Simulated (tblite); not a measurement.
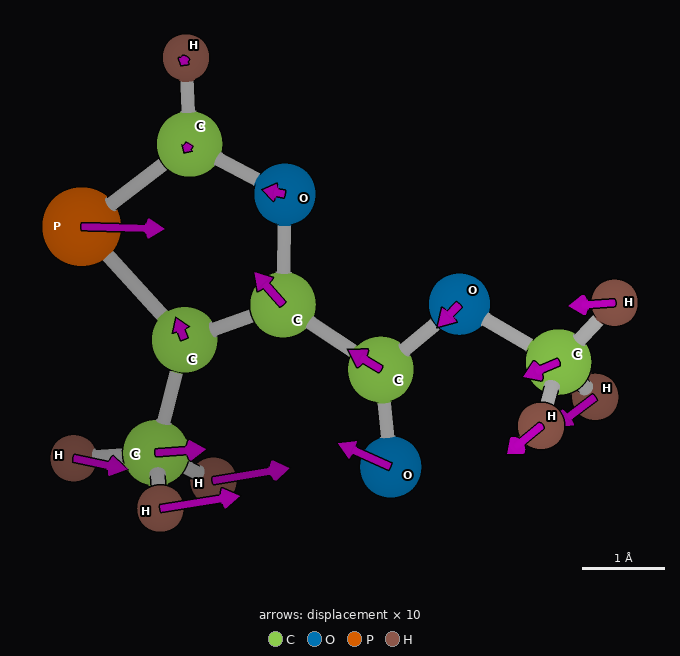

This is a relaxation of C₆H₇O₃P. The starting structure is drawn; purple arrows show the displacements, magnified 10 times. The two geometries are superimposed by the best rigid fit.

The picture is a ball-and-stick view, seen at a tilt.

Level of theory: tblite 0.8.0, GFN2-xTB geometry optimisation, gas phase. 

Question: What happened in the run?

Answer: The P atom moves most after the best rigid fit: 0.11 Å. By element the largest moves are P 0.11 Å, H 0.11 Å, O 0.07 Å, C 0.07 Å. Some distances before and after: C–P 1.877 → 1.774 Å, C–P 1.816 → 1.714 Å, C–O 1.379 → 1.344 Å, C–O 1.356 → 1.328 Å. Bond angles that change, for instance: P–C–C 119.4° → 124.8°, C–P–C 83.0° → 87.2°, C–C–P 113.2° → 110.2°. The energy falls by 42.4 kJ/mol in 36 geometry steps. Cost: 0.22 s on 1 thread of Arm Neoverse V2, with other jobs on the host.
